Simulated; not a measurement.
Nudged elastic band, with input and output: BSiNH₇F (part 2 of 2)

Continued. System: BSiNH₇F. Method: RKS B3LYP/6-31G*. It belongs to a series of runs on one base structure; here: band between the two ends.

Geometry of the input (Å):
```
B  0.1264  -0.3625  -0.0048
F  -0.8630  0.6169  -0.0035
H  1.2520  0.0535  0.2129
H  0.0432  -1.1830  -0.8960
N  -0.2248  -1.2746  1.4004
H  -1.0682  -1.8225  1.2214
Si 1.2017  -2.2726  1.9134
H  1.8252  -2.8287  0.6976
H  2.1007  -1.3689  2.6603
H  0.7189  -3.3659  2.7960
H  -0.4789  -0.5827  2.1099
```

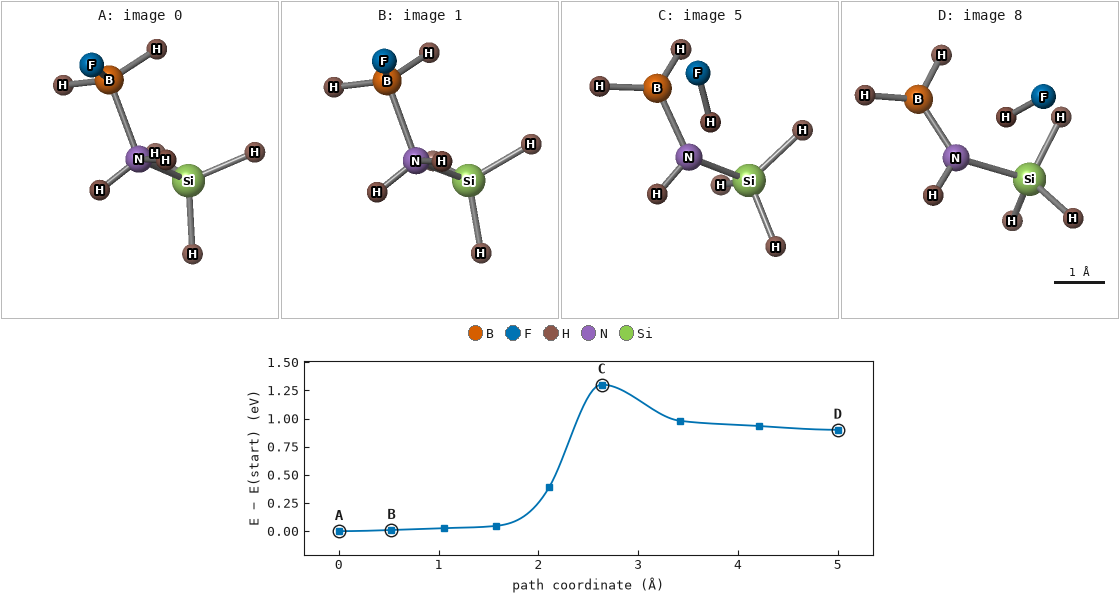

**Figure 1.** Images of the last band (counted from 0; ball-and-stick, seen at a tilt) above the energy along the path; the line is a cubic interpolation that uses the forces. The highest image is number 5, 1.302 eV above the start and 0.402 eV above the end (the climbing image); the end lies 0.900 eV above the start. The path is 5.00 Å long. The band converged in 30 iterations.

```
Total energy: -12875.52605089 eV, -473.1668550253 hartree
Atom 0 at     0.190632    -0.503116    -0.020893 Å, force     0.000707     0.000447     0.000230 eV/Å
Atom 1 at    -0.629821     0.666546     1.003210 Å, force     0.000518     0.000143     0.000418 eV/Å
Atom 2 at     1.319734    -0.115318    -0.067891 Å, force     0.000266     0.000246    -0.000503 eV/Å
Atom 3 at    -0.472563    -0.570596    -1.010727 Å, force    -0.000852     0.000187     0.000038 eV/Å
Atom 4 at    -0.103797    -1.555191     1.054309 Å, force    -0.001449    -0.001383     0.000360 eV/Å
Atom 5 at    -0.870476    -2.181106     0.815549 Å, force     0.000526     0.000135    -0.000563 eV/Å
Atom 6 at     1.193382    -2.306006     2.000808 Å, force    -0.001581     0.002386    -0.000345 eV/Å
Atom 7 at     2.072950    -3.166942     1.167539 Å, force     0.000467    -0.000553     0.000026 eV/Å
Atom 8 at     1.993645    -1.220163     2.612533 Å, force    -0.000215     0.000516    -0.000088 eV/Å
Atom 9 at     0.570429    -3.145369     3.058033 Å, force    -0.000207    -0.000184     0.000341 eV/Å
Atom 10 at    -0.630817    -0.293639     1.495132 Å, force     0.001820    -0.001939     0.000085 eV/Å
Dipole moment:    -0.120400    -0.466160     0.259069 e Å
this run last wrote the band of iteration 30 to [file]; this run last wrote the band within `neb.f_tol` of iteration 23 to [file]
```

The last band as extended XYZ (Å, eV, eV/Å):
```
11
Properties=species:S:1:pos:R:3:forces:R:3 image=0 energy=-12876.82753
B     0.1264   -0.3625   -0.0048   -0.0109   0.0300  -0.0094
F    -0.8630    0.6169   -0.0035    0.0261  -0.0274  -0.0007
H     1.2520    0.0535    0.2129   -0.0106  -0.0052  -0.0037
H     0.0432   -1.1830   -0.8960   -0.0019   0.0059   0.0206
N    -0.2248   -1.2746    1.4004   -0.0059  -0.0034  -0.0014
H    -1.0682   -1.8225    1.2214    0.0039   0.0005   0.0038
Si    1.2017   -2.2726    1.9134    0.0015   0.0028  -0.0027
H     1.8252   -2.8287    0.6976   -0.0012   0.0010   0.0022
H     2.1007   -1.3689    2.6603   -0.0025  -0.0033   0.0005
H     0.7189   -3.3659    2.7960    0.0005   0.0025  -0.0030
H    -0.4789   -0.5827    2.1099    0.0009  -0.0036  -0.0062
11
Properties=species:S:1:pos:R:3:forces:R:3 image=1 energy=-12876.81748
B     0.1353   -0.3420    0.0052   -0.0003  -0.0021   0.0005
F    -0.7140    0.7464    0.1795   -0.0101  -0.0051  -0.0120
H     1.3155   -0.0912    0.1778   -0.0019   0.0084   0.0068
H    -0.1066   -1.0418   -0.9546    0.0114  -0.0098   0.0014
N    -0.2543   -1.3552    1.3421   -0.0004   0.0047   0.0020
H    -1.0298   -1.9658    1.0818   -0.0040   0.0069   0.0077
Si    1.2102   -2.2413    1.9395    0.0004  -0.0020  -0.0018
H     1.8666   -2.8589    0.7711   -0.0017   0.0034  -0.0053
H     2.0560   -1.2449    2.6256    0.0014  -0.0054   0.0027
H     0.7732   -3.2913    2.8970   -0.0014  -0.0056  -0.0067
H    -0.6188   -0.7050    2.0427    0.0066   0.0065   0.0046
11
Properties=species:S:1:pos:R:3:forces:R:3 image=2 energy=-12876.80056
B     0.1521   -0.2946    0.0262    0.0009  -0.0036   0.0041
F    -0.5707    0.8330    0.4067   -0.0043  -0.0011  -0.0123
H     1.3590   -0.1754    0.1357    0.0006   0.0024   0.0074
H    -0.2235   -0.8309   -0.9931    0.0102  -0.0086  -0.0005
N    -0.2641   -1.4405    1.2596   -0.0030   0.0027   0.0014
H    -0.9403   -2.1058    0.8837   -0.0062   0.0048   0.0069
Si    1.2041   -2.2265    1.9729   -0.0008   0.0002  -0.0023
H     1.9420   -2.8696    0.8679   -0.0019   0.0062  -0.0074
H     1.9715   -1.1636    2.6502   -0.0004  -0.0020   0.0018
H     0.7673   -3.2528    2.9572    0.0029  -0.0050  -0.0063
H    -0.7642   -0.8643    1.9406    0.0020   0.0041   0.0071
11
Properties=species:S:1:pos:R:3:forces:R:3 image=3 energy=-12876.78053
B     0.1470   -0.2494    0.0194    0.0063   0.0031   0.0147
F    -0.5122    0.8296    0.6131    0.0335   0.0422  -0.0465
H     1.3582   -0.1595    0.0248    0.0162  -0.0278   0.0100
H    -0.3488   -0.6443   -1.0129    0.0156  -0.0124   0.0048
N    -0.2172   -1.5143    1.1567   -0.0263   0.0153   0.0009
H    -0.7976   -2.2196    0.7017    0.0036  -0.0020  -0.0106
Si    1.1989   -2.2227    2.0347    0.0026   0.0081  -0.0003
H     2.0348   -2.9387    1.0487   -0.0249   0.0298  -0.0323
H     1.9092   -1.1064    2.6873   -0.0052   0.0125   0.0000
H     0.6896   -3.1811    3.0517    0.0220  -0.0023   0.0011
H    -0.8286   -0.9845    1.7822   -0.0433  -0.0664   0.0583
11
Properties=species:S:1:pos:R:3:forces:R:3 image=4 energy=-12876.43972
B     0.1426   -0.2832    0.0172   -0.2049   0.6476   0.0753
F    -0.6094    0.6992    0.8092    0.3425   0.2541  -0.6884
H     1.3261   -0.0524    0.0011    0.0366  -0.0463  -0.0322
H    -0.3963   -0.5550   -1.0252    0.0546  -0.0476  -0.0026
N    -0.1476   -1.5233    1.0933   -0.1963   0.1750   0.2369
H    -0.8274   -2.1958    0.7351   -0.0354   0.1001   0.0124
Si    1.1973   -2.2866    2.0288   -0.0051   0.0500   0.0797
H     2.1043   -3.0660    1.1512   -0.1526   0.0925  -0.1058
H     1.9222   -1.1898    2.6953    0.0042   0.0402   0.0396
H     0.5766   -3.2041    3.0170    0.0279  -0.0116   0.0405
H    -0.6551   -0.7339    1.5846    0.1285  -1.2541   0.3446
11
Properties=species:S:1:pos:R:3:forces:R:3 image=5 energy=-12875.52582
B     0.1906   -0.5031   -0.0209    0.0007   0.0004   0.0002
F    -0.6298    0.6665    1.0032    0.0005   0.0001   0.0004
H     1.3197   -0.1153   -0.0679    0.0003   0.0002  -0.0005
H    -0.4726   -0.5706   -1.0107   -0.0009   0.0002   0.0000
N    -0.1038   -1.5552    1.0543   -0.0014  -0.0014   0.0004
H    -0.8705   -2.1811    0.8155    0.0005   0.0001  -0.0006
Si    1.1934   -2.3060    2.0008   -0.0016   0.0024  -0.0003
H     2.0730   -3.1669    1.1675    0.0005  -0.0006   0.0000
H     1.9936   -1.2202    2.6125   -0.0002   0.0005  -0.0001
H     0.5704   -3.1454    3.0580   -0.0002  -0.0002   0.0003
H    -0.6308   -0.2936    1.4951    0.0018  -0.0019   0.0001
11
Properties=species:S:1:pos:R:3:forces:R:3 image=6 energy=-12875.84804
B     0.2922   -0.7304   -0.1768    0.0401  -0.0522  -0.0577
F    -0.8527    0.8847    1.4874   -0.0400   0.0328   0.0802
H     1.3475   -0.1723   -0.1553   -0.0007  -0.0096  -0.0136
H    -0.5014   -0.5593   -1.0498   -0.0106   0.0067  -0.0015
N     0.0136   -1.6822    0.8487    0.0162  -0.0114  -0.0263
H    -0.8417   -2.2228    0.7478    0.0086  -0.0168  -0.0130
Si    1.2309   -2.3281    1.9642   -0.0006  -0.0014   0.0028
H     2.1815   -3.2292    1.2641    0.0132  -0.0156   0.0223
H     1.9731   -1.1997    2.5716   -0.0028   0.0047  -0.0117
H     0.5190   -3.1035    3.0134   -0.0125   0.0115  -0.0040
H    -0.7287   -0.0481    1.5923   -0.0110   0.0515   0.0224
11
Properties=species:S:1:pos:R:3:forces:R:3 image=7 energy=-12875.89371
B     0.3438   -0.7096   -0.2802   -0.0046  -0.0076  -0.0105
F    -0.8467    0.6503    2.0423    0.0052  -0.0372   0.0272
H     1.3617   -0.0929   -0.1922    0.0006   0.0054  -0.0048
H    -0.4449   -0.5158   -1.1560    0.0038   0.0011  -0.0115
N     0.0610   -1.6951    0.7012    0.0086   0.0046  -0.0074
H    -0.7674   -2.2668    0.5522   -0.0004   0.0001  -0.0167
Si    1.2007   -2.2679    1.9389    0.0049   0.0038   0.0084
H     2.1009   -3.3164    1.3914   -0.0081  -0.0101   0.0122
H     1.9975   -1.1164    2.4106    0.0019   0.0047  -0.0138
H     0.4034   -2.8531    3.0466   -0.0082   0.0231   0.0047
H    -0.7767   -0.2072    1.6526   -0.0036   0.0120   0.0122
11
Properties=species:S:1:pos:R:3:forces:R:3 image=8 energy=-12875.92742
B     0.3939   -0.7026   -0.3780    0.0012   0.0021  -0.0006
F    -0.8244    0.3225    2.4522   -0.0004  -0.0003   0.0043
H     1.3659   -0.0240   -0.2338   -0.0027  -0.0044  -0.0015
H    -0.3276   -0.5826   -1.3244    0.0012   0.0025   0.0032
N     0.0768   -1.6598    0.6176   -0.0071  -0.0053  -0.0041
H    -0.7191   -2.2633    0.4201    0.0050   0.0022   0.0053
Si    1.1471   -2.1868    1.9421    0.0055  -0.0041   0.0001
H     1.8977   -3.4041    1.5320   -0.0001   0.0045   0.0025
H     2.0803   -1.0784    2.2256   -0.0024  -0.0024   0.0019
H     0.3173   -2.5259    3.1229    0.0002   0.0018  -0.0053
H    -0.7746   -0.2859    1.7311   -0.0003   0.0033  -0.0059
```

Key numbers:

```tsv
quantity	value
outcome	converged
highest image above the start	1.302 eV
highest image above the end	0.402 eV
hardware	1 thread of AMD EPYC (Zen 3), 32 GiB of memory available, shared host
wall time	8.3 min
peak memory	0.17 GiB
```

Notes:

Whether the highest image is a saddle point, and of what order, was not checked.
